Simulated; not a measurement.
# Bi2Sb: from a guess to a relaxed structure

Aim: relax a trial structure of Bi2Sb and see where it ends.

Program: an electronic-structure code. Level of theory: DFT PBE, scalar-relativistic, plane waves, PAW. These are calculated values, not measurements.

1 further run of the same task is left out (it didn't finish).

## (1) Starting point

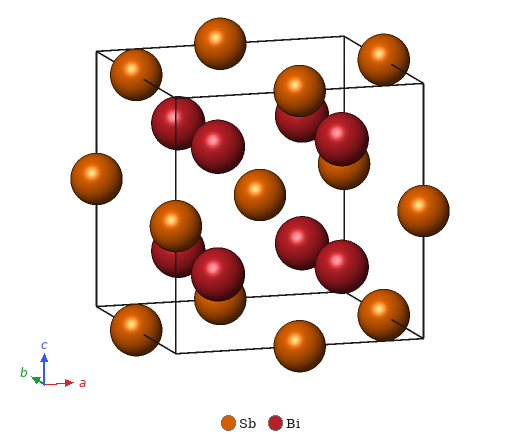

Start, viewed slightly off an axis; antimony orange, bismuth red. The cell drawn here is the conventional one.

Coordinates:

```cif
data_structure
_symmetry_space_group_name_H-M 'Fm-3m'
_symmetry_Int_Tables_number 225
_cell_length_a 7.6100
_cell_length_b 7.6100
_cell_length_c 7.6100
_cell_angle_alpha 90.000
_cell_angle_beta 90.000
_cell_angle_gamma 90.000
_cell_volume 440.71
loop_
_atom_site_label
_atom_site_type_symbol
_atom_site_symmetry_multiplicity
_atom_site_Wyckoff_symbol
_atom_site_fract_x
_atom_site_fract_y
_atom_site_fract_z
_atom_site_occupancy
Sb1 Sb 4 b 0.50000 0.00000 0.00000 1
Bi1 Bi 8 c 0.25000 0.75000 0.75000 1
```

The cell is invented: random cell by space group and Wyckoff sites (Fm-3m, No. 225). The dimensions are guesses.

## (2) The guess as it stands, on a coarse mesh

Contents of input.yaml:

```yaml
crystal:
  lattice:
    - [0.0, 3.80499624, 3.80499624]
    - [3.80499624, 0.0, 3.80499624]
    - [3.80499624, 3.80499624, 0.0]
  atoms:
    - { symbol: Sb, position: [0.5, 0.5, 0.5] }
    - { symbol: Bi, position: [0.25, 0.25, 0.25] }
    - { symbol: Bi, position: [0.75, 0.75, 0.75] }
basis:
  ecutwfc: 420
kpoints:
  mp_grid: { grid: [4, 4, 4] }
hamiltonian:
  xc: pbe
scf:
  occupations: { method: gaussian, width: 0.1 }
  lower_state_search: "off"
output:
  forces: true
  stress: true
  eigenvalues: true
```

Launch:

```sh
dft run input.yaml --threads 1 --pin off --max-ram 2048MiB --backend cpu --events-out ev --progress --plain --runs-dir out
```

Log, cut to the lines that bear on the results:

```text
[...]
SCF converged after 6 iterations
Free energy (F): -31276.766309 eV
[...]
E sigma→0 (E₀):  -31276.757671 eV
Entropy (-TS):   -0.017276 eV (-5.759 meV/atom)
Fermi energy:    8.751586 eV
[...]
--- Forces (eV/Å), atoms counted from 1 ---
  atom   1  Sb     0.00000000     0.00000000    -0.00000000
  atom   2  Bi     0.00000000     0.00000000     0.00000000
  atom   3  Bi    -0.00000000     0.00000000    -0.00000000
[...]
--- Stress (GPa, compression-positive) ---
       -1.020421      -0.000000      -0.000000
       -0.000000      -1.020421       0.000000
        0.000000      -0.000000      -1.020421
  P = ⅓ Tr σ = -1.0204 GPa (-10.204 kbar)
--- Band table (eV; the first three rows and the last of 8) ---
  k-point 0: bands = ["-20.5229", "-20.5229", "-20.5229", "-20.5181", "-20.5181", "-14.2618", "-14.2618", "-14.2419", "-14.2419", "-14.2419", "-14.2045", "-14.2045", "-14.2045", "-14.1672", "-14.1672", "-3.9347", "-0.7999", "1.5938", "6.6897", "6.6897", "6.6897", "6.7373", "6.7373", [...]
[...]
```

Wall time 1.6 s (1 thread of Arm Neoverse V1, shared host); peak memory 0.34 GiB.

The probe gives pressure -1.0 GPa, largest force 0.00 eV/Å, gap on this mesh none (metal). A guess like this is first relaxed loosely on the coarse mesh.

## (3) Coarse relaxation

Changes to input.yaml since step 2:

```diff
@@ -22 +22,6 @@
   eigenvalues: true
+relax:
+  adjacent_minimum: "off"
+  f_tol: 0.04
+  max_steps: 70
+  cell: { stress_tol: 0.4 }
```

Launch:

```sh
dft run input.yaml --threads 1 --pin off --max-ram 2048MiB --backend cpu --events-out ev --progress --plain --runs-dir out
```

Log:

```text
Warning: RAYON_NUM_THREADS=1 ignored (pool sized by the plan → 1); use --threads N
Engine: dft, aarch64-unknown-linux-gnu
Pseudopotentials: kind: paw
Pseudopotential: Sb, paw, valence charge 15, recommended cutoff 420 eV (normal), Sb.paw
Pseudopotential: Bi, paw, valence charge 15, recommended cutoff 420 eV (normal), Bi.paw
Functional definition: PBE
  parameter kappa = 0.804
  parameter beta = 0.06672455060314922
  exchange = pbe_x(kappa = kappa, mu = beta*pi^2/3)
  correlation = pbe_c(beta = beta)
Crystal: 3 atoms, lattice volume = 110.177 Å³
Basis set: ecut = 420 eV, 2109 PW (Γ), exchange–correlation on 72×72×72 points (8 copies of the dense FFT grid, shifted against one another)
Bands: 27, of which v1, the nominal top of the filled ones, is band 23 counted from 1 (22 counted from 0)
Symmetry: 48 space group operations
Space group: Fm-3m (ITA 225), of the structure as read, at distance tolerance 4.8e-5 Å
k-points: 8 of 64
Non-local potential: Sb, projectors of the file, l = 0: 2, l = 1: 2, l = 2: 2, l = 3: 2
Non-local potential: Bi, projectors of the file, l = 0: 2, l = 1: 2, l = 2: 2, l = 3: 2
PAW form: soft (Blöchl's): semilocal exchange-correlation on the pseudo side does not see the compensation charge
PAW one-centre angular grid: Sb, 590 points (default); XC on 64 Gauss nodes
PAW one-centre angular grid: Bi, 590 points (default); XC on 64 Gauss nodes
Initial density: superposition of atomic densities (neutral atoms: chi_scale 0, normalization atom), corrected by the library's trained network
Initial wavefunctions: pseudopotential atomic-orbital guess
Functional: x = pbe(κ = 0.804, μ = 0.2195149727645171), c = pbe(β = 0.06672455060314922)
SCF iter   1: F=—  HF=-31276.767419 eV  |F-HF|=—  |Δ(HF+E_count)|=         —  Δρ=1.19e-3  dr2=1.75e-3  ethr=1.77e-3  ⟨swp⟩=6.6  Hψ=970  notcnv=0
preconditioner: auto → LDOS  [metal: Δε(μ)=0.060 eV  Ē_g=7.298 eV  σ=0.100 eV  W_gap=0.33  n_scr=26 (ndim 8)  ℏωp=13.7 eV  f_vac=0.063  D(μ)=3.42/eV (n_scr^D=26)  β→1.0]
SCF iter   2: F=—  HF=-31276.766580 eV  |F-HF|=—  |Δ(HF+E_count)|=   8.40e-4  Δρ=7.64e-4  dr2=7.35e-4  ethr=3.89e-6  ⟨swp⟩=2.1  Hψ=464  notcnv=0
SCF iter   3: F=—  HF=-31276.766361 eV  |F-HF|=—  |Δ(HF+E_count)|=   2.19e-4  Δρ=2.82e-4  dr2=1.23e-4  ethr=1.63e-6  ⟨swp⟩=2.0  Hψ=397  notcnv=0
SCF iter   4: F=—  HF=-31276.766332 eV  |F-HF|=—  |Δ(HF+E_count)|=   2.82e-5  Δρ=1.07e-4  dr2=1.87e-5  ethr=2.73e-7  ⟨swp⟩=2.5  Hψ=402  notcnv=0
SCF iter   5: F=—  HF=-31276.766309 eV  |F-HF|=—  |Δ(HF+E_count)|=   2.29e-5  Δρ=3.52e-5  dr2=1.74e-6  ethr=4.16e-8  ⟨swp⟩=2.8  Hψ=402  notcnv=0
SCF iter   6: F=-31276.766309 eV  HF=-31276.766309 eV  |F-HF|=6.00e-8  |Δ(HF+E_count)|=   3.01e-7  Δρ=7.52e-6  dr2=7.98e-8  ethr=2.22e-10  ⟨swp⟩=5.1  Hψ=1090  notcnv=0
SCF 1 converged in 6 iterations: F = -31276.766309 eV  dr2 = 7.98e-8
relax step   1: F+E_penalty+E_count = -31276.76630905 eV  Δ(F+E_penalty+E_count) = +0.000e0 eV  max|allowed force component| = 1.234e-17 eV/Å  Δτ_max = 0.0000 Å  P = -1.020 GPa  Ω = 110.177 Å³  (6 SCF iters, dr2 threshold 1.00e-7 eV, accepted)
Crystal: 3 atoms, lattice volume = 106.863 Å³
Basis set: ecut = 420 eV, 2085 PW (Γ), exchange–correlation on 72×72×72 points (8 copies of the dense FFT grid, shifted against one another)
Initial density: handed on by an earlier stage of this run
Initial wavefunctions: those handed on with the density
iter 1 solved again at ethr=5.79e-7 eV; its pass at ethr=3.10e-3 eV (dr2=2.61e-4 eV) is discarded
SCF iter   1: F=—  HF=-31276.775646 eV  |F-HF|=—  |Δ(HF+E_count)|=         —  Δρ=3.00e-4  dr2=1.98e-4  ethr=5.79e-7  ⟨swp⟩=3.0  Hψ=1369  notcnv=0
preconditioner: auto → LDOS  [metal: Δε(μ)=0.056 eV  Ē_g=7.425 eV  σ=0.100 eV  W_gap=0.31  n_scr=26 (ndim 8)  ℏωp=13.9 eV  f_vac=0.055  D(μ)=3.73/eV (n_scr^D=26)  β→1.0]
SCF iter   2: F=—  HF=-31276.775609 eV  |F-HF|=—  |Δ(HF+E_count)|=   3.75e-5  Δρ=1.09e-4  dr2=3.86e-5  ethr=4.41e-7  ⟨swp⟩=1.6  Hψ=225  notcnv=0
SCF iter   3: F=—  HF=-31276.775601 eV  |F-HF|=—  |Δ(HF+E_count)|=   8.00e-6  Δρ=3.36e-5  dr2=1.72e-6  ethr=8.58e-8  ⟨swp⟩=2.0  Hψ=258  notcnv=0
SCF iter   4: F=—  HF=-31276.775601 eV  |F-HF|=—  |Δ(HF+E_count)|=   2.14e-8  Δρ=1.80e-5  dr2=3.49e-7  ethr=6.67e-10  ⟨swp⟩=6.8  Hψ=1016  notcnv=0
SCF iter   5: F=-31276.775601 eV  HF=-31276.775601 eV  |F-HF|=3.81e-8  |Δ(HF+E_count)|=   8.62e-8  Δρ=3.62e-6  dr2=2.70e-8  ethr=6.67e-10  ⟨swp⟩=5.4  Hψ=861  notcnv=0
SCF 2 converged in 5 iterations: F = -31276.775601 eV  dr2 = 2.70e-8
relax step   2: F+E_penalty+E_count = -31276.77560085 eV  Δ(F+E_penalty+E_count) = -9.292e-3 eV  max|allowed force component| = 1.079e-16 eV/Å  Δτ_max = 0.0000 Å  P = +0.213 GPa  Ω = 106.863 Å³  energy of the carried Pulay correction = +5.771e-4 eV  (5 SCF iters, dr2 threshold 3.00e-7 eV, accepted)
Initial wavefunctions: pseudopotential atomic-orbital guess (no wavefunctions were taken with the density)
iter 1 solved again at ethr=1.38e-7 eV; its pass at ethr=3.10e-3 eV (dr2=6.21e-5 eV) is discarded
SCF iter   1: F=—  HF=-31276.775012 eV  |F-HF|=—  |Δ(HF+E_count)|=         —  Δρ=3.67e-5  dr2=2.71e-7  ethr=1.38e-7  ⟨swp⟩=3.1  Hψ=1618  notcnv=0
preconditioner: auto → LDOS  [metal: Δε(μ)=0.055 eV  Ē_g=7.424 eV  σ=0.100 eV  W_gap=0.30  n_scr=26 (ndim 8)  ℏωp=13.9 eV  f_vac=0.056  D(μ)=3.71/eV (n_scr^D=26)  β→1.0]
SCF iter   2: F=—  HF=-31276.775003 eV  |F-HF|=—  |Δ(HF+E_count)|=   9.73e-6  Δρ=8.64e-6  dr2=5.61e-8  ethr=6.02e-10  ⟨swp⟩=2.0  Hψ=389  notcnv=0
SCF iter   3: F=—  HF=-31276.775003 eV  |F-HF|=—  |Δ(HF+E_count)|=   1.73e-8  Δρ=2.18e-6  dr2=7.40e-9  ethr=1.25e-10  ⟨swp⟩=2.0  Hψ=359  notcnv=0
SCF iter   4: F=-31276.775003 eV  HF=-31276.775003 eV  |F-HF|=6.26e-10  |Δ(HF+E_count)|=  9.46e-10  Δρ=6.61e-7  dr2=1.27e-9  ethr=4.27e-12  ⟨swp⟩=6.2  Hψ=911  notcnv=0
SCF 3 converged in 4 iterations: F = -31276.775003 eV  dr2 = 1.27e-9
relax step   3: F+E_penalty+E_count = -31276.77500262 eV  Δ(F+E_penalty+E_count) = +5.982e-4 eV  max|allowed force component| = 1.033e-16 eV/Å  Δτ_max = 0.0000 Å  P = +0.214 GPa  Ω = 106.863 Å³  stress off target by 2.14e-1 GPa  SCF on the basis re-selected at this cell (its energy is not comparable with the rows above)  (4 SCF iters)
basis re-selected at this cell: Δ(F+E_penalty+E_count) = +5.982e-4 eV, ΔP = +0.001 GPa vs the last step (what re-selecting the basis moved, of the pressure what is left beyond the Pulay correction that the steps carried, after the strain that the cell walked since its last selection, with what the two solves' SCF thresholds leave and, on support functions, any second-order correction that the steps lacked; it is no measure of the basis error at this ecutwfc). This SCF's stress stands 2.14e-1 GPa from its target on what of the cell is left free (relax.cell.stress_tol is 4.00e-1 GPa) and its largest allowed force component is 1.03e-16 eV/Å (relax.f_tol is 4.00e-2 eV/Å): within both
SCF converged after 4 iterations
Free energy (F): -31276.775003 eV
Harris-Foulkes:  -31276.775003 eV  (|F-HF|=6.26e-10)
Internal energy: -31276.756431 eV  (E = F + TS)
E sigma→0 (E₀):  -31276.765717 eV
Entropy (-TS):   -0.018571 eV (-6.190 meV/atom)
Fermi energy:    9.163723 eV
--- Per-component energies (eV) ---
  E_band       = -423.274816
  E_kinetic    = 809.377142
  E_local      = -4954.346320  (includes V_loc(G=0)·N_el)
  E_nonlocal   = 1480.712657
  E_hartree    = 1844.214425
  E_xc         = -440.245507
  E_vxc        = -383.546162  (∫ρ·V_xc dr)
  E_paw        = -25900.000371  (= ΣΔE_a)
  E_vpaw       = -1063.898713  (= ΣTr[D̂ρ^β])
  E_aug_tail   = -0.000860  (compensation charges beyond the density's cutoff)
  E_ewald      = -4116.467596
  E_smearing   = -0.018571  (= −TS)
  E_closure    = -0.000000  (closes the sum)
  Σ components = -31276.775003   (vs F -31276.775003, Δ=0.00e0)
--- Forces (eV/Å), atoms counted from 1 ---
  atom   1  Sb     0.00000000    -0.00000000     0.00000000
  atom   2  Bi    -0.00000000    -0.00000000    -0.00000000
  atom   3  Bi     0.00000000     0.00000000     0.00000000
  max |Σ_I F_I| component: 1.39e-17 eV/Å
--- Stress (GPa, compression-positive) ---
        0.213917      -0.000000      -0.000000
       -0.000000       0.213917      -0.000000
       -0.000000      -0.000000       0.213917
  P = ⅓ Tr σ = 0.2139 GPa (2.139 kbar)
--- Band table (eV; the first three rows and the last of 8) ---
  k-point 0: bands = ["-20.1218", "-20.1218", "-20.1218", "-20.1158", "-20.1158", "-13.8664", "-13.8664", "-13.8442", "-13.8442", "-13.8442", "-13.8016", "-13.8016", "-13.8016", "-13.7605", "-13.7605", "-3.7045", "-0.3536", "2.0994", "7.0379", "7.0379", "7.0379", "7.0715", "7.0715", "7.0715", "11.0828", "11.0828", "11.0828"]
  k-point 1: bands = ["-20.1218", "-20.1218", "-20.1218", "-20.1158", "-20.1158", "-13.8513", "-13.8513", "-13.8381", "-13.8373", "-13.8373", "-13.8083", "-13.8072", "-13.8072", "-13.7762", "-13.7762", "-3.2876", "-0.8131", "1.3419", "6.2202", "6.2202", "6.3464", "7.8626", "7.8626", "9.5355", "10.8780", "11.0024", "11.0024"]
  k-point 2: bands = ["-20.1219", "-20.1217", "-20.1217", "-20.1157", "-20.1157", "-13.8265", "-13.8241", "-13.8241", "-13.8205", "-13.8195", "-13.8195", "-13.8139", "-13.8139", "-13.8138", "-13.8138", "-2.3581", "-1.8555", "0.7717", "5.9360", "5.9360", "6.6691", "7.9026", "7.9026", "10.1295", "11.8328", "11.8328", "11.9326"]
  k-point 7: bands = ["-20.1219", "-20.1219", "-20.1216", "-20.1157", "-20.1156", "-13.8431", "-13.8431", "-13.8387", "-13.8331", "-13.8206", "-13.8206", "-13.8098", "-13.8096", "-13.7852", "-13.7852", "-1.6996", "-1.6996", "-0.5172", "4.4292", "6.5560", "6.5560", "8.0649", "10.3867", "11.1152", "11.4336", "11.8799", "11.8799"]
--- Relaxed structure (2 steps of the walk, 2 accepted, 1 SCFs on fresh bases) ---
  F+E_penalty+E_count = -31276.77500262 eV   max|allowed force component| = 1.033e-16 eV/Å   (the final SCF, on the basis selected at the relaxed cell)
  cell:  # Å, volume = 106.8629 Å³
    - [-3.8215290246716924e-34, 3.7664508638543666, 3.7664508638543666]
    - [3.7664508638543666, -8.152595252632943e-34, 3.7664508638543666]
    - [3.7664508638543666, 3.7664508638543666, -1.7833802115134564e-34]
  atoms:
    - { symbol: Sb, position: [0.5, 0.5, 0.5] }
    - { symbol: Bi, position: [0.25, 0.25, 0.25] }
    - { symbol: Bi, position: [0.75, 0.75, 0.75] }
```

Wall time 5.2 s (1 thread of Arm Neoverse V1, shared host); peak memory 0.35 GiB.

The steps of the relaxation:

```
step  energy from step 1 (eV/cell)  largest force component (eV/Å)  pressure (GPa)  volume (Å³)
   1                        0.0000                          0.0000           -1.02       110.18
   2                       -0.0093                          0.0000            0.21       106.86
   3                       -0.0087                          0.0000            0.21       106.86
```

Step 1 is the start. Step 3 repeats the geometry before it on a plane-wave basis chosen anew for that cell, so its energy need not be comparable with the rows above.

Lengths and angles in the start's conventional setting:

|  | before | after | change |
| --- | --- | --- | --- |
| a (Å) | 7.610 | 7.533 | -1.0 % |
| b (Å) | 7.610 | 7.533 | -1.0 % |
| c (Å) | 7.610 | 7.533 | -1.0 % |
| volume (Å³/atom) | 36.73 | 35.62 | -3.0 % |
| shortest distance (Å) | 3.295 | 3.262 | -1.0 % |
| space group (0.01 Å) | Fm-3m | Fm-3m | same |

Forces and stress were held to the start's 48 operations: a distortion of lower symmetry was not tested.

## (4) Final relaxation

The end of the coarse run is made exact in the group found at a tolerance of 0.06 Å and reduced to its primitive cell.

Contents of input.yaml:

```yaml
crystal:
  lattice:
    - [0.0, 3.7664508639, 3.7664508639]
    - [3.7664508639, 0.0, 3.7664508639]
    - [3.7664508639, 3.7664508639, 0.0]
  atoms:
    - { symbol: Sb, position: [0.5, 0.5, 0.5] }
    - { symbol: Bi, position: [0.25, 0.25, 0.25] }
    - { symbol: Bi, position: [0.75, 0.75, 0.75] }
basis:
  ecutwfc: 420
kpoints:
  mp_grid: { grid: [10, 10, 10] }
hamiltonian:
  xc: pbe
scf:
  occupations: { method: gaussian, width: 0.1 }
output:
  forces: true
  stress: true
  eigenvalues: true
relax:
  adjacent_minimum: "off"
  f_tol: 0.01
  max_steps: 80
  cell: { stress_tol: 0.05 }
```

Launch:

```sh
dft run input.yaml --threads 1 --pin off --max-ram 2048MiB --backend cpu --events-out ev --progress --plain --runs-dir out
```

Log, cut to the lines that bear on the results:

```text
Warning: RAYON_NUM_THREADS=1 ignored (pool sized by the plan → 1); use --threads N
[...]
Pseudopotentials: kind: paw
Pseudopotential: Sb, paw, valence charge 15, recommended cutoff 420 eV (normal), Sb.paw
Pseudopotential: Bi, paw, valence charge 15, recommended cutoff 420 eV (normal), Bi.paw
Functional definition: PBE
[...]
Crystal: 3 atoms, lattice volume = 106.863 Å³
Basis set: ecut = 420 eV, 2085 PW (Γ), exchange–correlation on 72×72×72 points (8 copies of the dense FFT grid, shifted against one another)
Bands: 27, of which v1, the nominal top of the filled ones, is band 23 counted from 1 (22 counted from 0)
Symmetry: 48 space group operations
Space group: Fm-3m (ITA 225), of the structure as read, at distance tolerance 4.7e-5 Å
k-points: 47 of 1000
[...]
SCF iter   1: F=—  HF=-31276.815320 eV  |F-HF|=—  |Δ(HF+E_count)|=         —  Δρ=8.50e-4  dr2=8.99e-4  ethr=1.77e-3  ⟨swp⟩=6.5  Hψ=5727  notcnv=0
[...]
Fermi energy:    9.062132 eV
[...]
--- Forces (eV/Å), atoms counted from 1 ---
  atom   1  Sb     0.00000000     0.00000000     0.00000000
  atom   2  Bi    -0.00000000     0.00000000     0.00000000
  atom   3  Bi     0.00000000     0.00000000     0.00000000
[...]
--- Stress (GPa, compression-positive) ---
       -0.048896      -0.000000       0.000000
       -0.000000      -0.048896      -0.000000
        0.000000      -0.000000      -0.048896
  P = ⅓ Tr σ = -0.0489 GPa (-0.489 kbar)
--- Band table (eV; the first three rows and the last of 47) ---
[... band rows left out ...]
[...]
--- Relaxed structure (1 steps of the walk, 1 accepted, 1 SCFs on fresh bases) ---
  F+E_penalty+E_count = -31276.81394559 eV   max|allowed force component| = 1.234e-17 eV/Å   (the final SCF, on the basis selected at the relaxed cell)
  cell:  # Å, volume = 106.8629 Å³
    - [0.0, 3.7664508639, 3.7664508639]
    - [3.7664508639, 0.0, 3.7664508639]
    - [3.7664508639, 3.7664508639, 0.0]
  atoms:
    - { symbol: Sb, position: [0.5, 0.5, 0.5] }
    - { symbol: Bi, position: [0.25, 0.25, 0.25] }
    - { symbol: Bi, position: [0.75, 0.75, 0.75] }
```

It took 16 s on 1 thread of Arm Neoverse V1, shared host; peak memory 0.43 GiB.

Step by step:

| step | E - E(step 1) (eV/cell) | largest force component (eV/Å) | pressure (GPa) | volume (Å³) |
| --- | --- | --- | --- | --- |
| 1 | 0.0000 | 0.0000 | -0.05 | 106.86 |
| 2 | 0.0000 | 0.0000 | -0.05 | 106.86 |

Step 1 is the start. Step 2 repeats the geometry before it on a plane-wave basis chosen anew for that cell, so its energy need not be comparable with the rows above.

Lengths and angles in the start's conventional setting:

|  | before | after | change |
| --- | --- | --- | --- |
| a (Å) | 7.533 | 7.533 | 0.0 % |
| b (Å) | 7.533 | 7.533 | 0.0 % |
| c (Å) | 7.533 | 7.533 | 0.0 % |
| volume (Å³/atom) | 35.62 | 35.62 | 0.0 % |
| shortest distance (Å) | 3.262 | 3.262 | 0.0 % |
| space group (0.01 Å) | Fm-3m | Fm-3m | same |

Forces and stress were held to the start's 48 operations: a distortion of lower symmetry was not tested.

## (5) What came out

| quantity | value |
| --- | --- |
| symmetry at the end (tolerance 0.05 Å) | space group Fm-3m (No. 225) |
| conventional cell | a = 7.533 Å, b = 7.533 Å, c = 7.533 Å, α = 90.00°, β = 90.00°, γ = 90.00° |
| volume | 35.62 Å³/atom |
| energy over the elements | +0.26 eV/atom |
| gap on the mesh | none (metal) |

In words: The space group Fm-3m (No. 225) is kept, and the volume per atom shrinks by 3.0 % from the first guess. The formation energy is positive, so the separate elements lie lower. No finished test with a distortion of lower symmetry is shown, so the end may be a saddle point. The runs treat Bi, Sb without spin-orbit coupling.
